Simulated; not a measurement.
# 2H-WTe2 5 layers, 2H (AA'): dipole of the cell against applied field, fitted and tested on a withheld row

System: 2H-WTe2 5 layers, 2H (AA'), 10 Te and 5 W in the cell. Cell as run: a = 3.502, b = 3.502, c = 49.125 Å, angles 90.0, 90.0, 120.0°, 15 atoms. From the study “5-layer 2H-WTe2 (2H stacking) in a perpendicular field”.

Method: plane-wave DFT, PBE-D3(BJ), built-in PAW; response to a field along the normal, atoms held. The program's warnings: xc potential rough in thin density. Semilocal functionals give gaps that are too small, and excitons are not included. Spin-orbit coupling is left out, which matters for the bands of elements this heavy.

Results; the value marked ? is withheld:

| applied field (V/Å) | dipole of the cell (e·Å) |
| --- | --- |
| -0.1 | -0.1847 |
| 0 | 0.0000 |
| 0.1 | 0.1847 |
| 0.2 | ? |
| 0.3 | 0.5544 |

Choose a law, fit it, and give the withheld dipole of the cell (applied field = 0.2 V/Å).

**Law.** In a weak field the induced dipole is proportional to the field, so the points should lie on a straight line whose intercept is the permanent dipole. In symbols, p = c0 + c1 F, with dipole of the cell in e·Å.

**Fit.** Least squares on 4 rows: the means are 0.075 for F and 0.1386 for the value; the sums about the means are Sxx = 0.0875 and Sxy = 0.16168. So c1 = Sxy/Sxx = 1.84777 and c0 = 0.1386 − c1 × 0.075 = 1.7143e-5.

| applied field (V/Å) | computed | fit | computed − fit |
| --- | --- | --- | --- |
| -0.1 | -0.1847 | -0.18476 | 0.00006 |
| 0 | 0.0000 | 0.00002 | -0.00002 |
| 0.1 | 0.1847 | 0.18479 | -0.00009 |
| 0.3 | 0.5544 | 0.55435 | 0.00005 |

The slope, 1.85 e Å²/V, is the response of the cell; times 14.40 eV Å it is a polarisability volume α of 26.6 Å³. Over the cell's area of 10.62 Å², 4πα/A = 31.5 Å, which in a slab model is d (1 − 1/ε).

**Prediction.** At applied field = 0.2 V/Å the law predicts 0.36957 e·Å. The computed value is 0.3695 e·Å, within one unit of its last digit of the prediction. The row lies between fitted rows, so this is an interpolation. The miss is of the size of the rounding of the printed values.

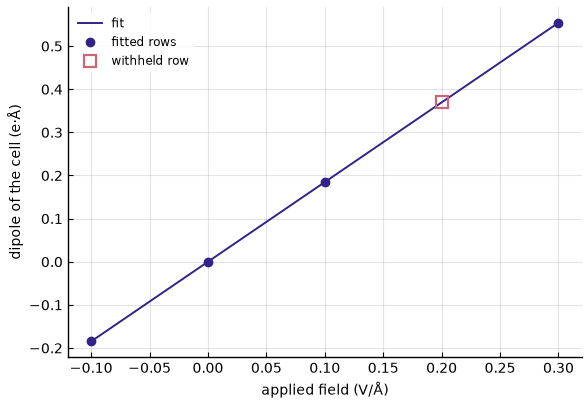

The rows, the fitted law and the withheld row.

Measured cost of this study's runs, whether or not they are used above (PBE-D3(BJ), Te2W, 15 atoms, k-mesh 18×18×1, cutoff 420 eV), all on 4 threads of Arm Neoverse V1, shared host:

| run | runs | wall time |
| --- | --- | --- |
| SCF, bands and DOS | 1 | 4.3 min |
| SCF and bands | 4 | 4.4 to 4.7 min each |

[Hosts, paths, dates, database ids (printed as entryN), source tags and the programs' standing remarks are cut or masked in the printed files.]

[Maps of the electrostatic potential energy from the program leave out the sawtooth potential of an applied field or a dipole correction, so their vacuum need not be flat; planar profiles and work functions include it.]
